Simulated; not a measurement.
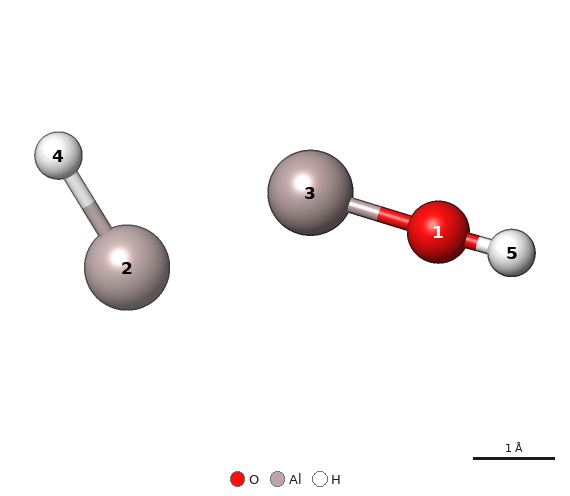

Atoms carry their numbers in the input. The computed structure is the end point of a PBE-D4/def2-SVP optimisation. No frequency run is at hand to confirm it as a minimum.

> How are the neighbours of atom 1 arranged?

O1 has 2 neighbours (Al3 at 1.69, H5 at 0.96 Å); the arrangement is linear.

Cost: the run behind this (5 atoms in its input) needed 8 s on 2 threads of Intel Xeon 6975P-C. The host was shared, so the time is rough. The program was a development build.
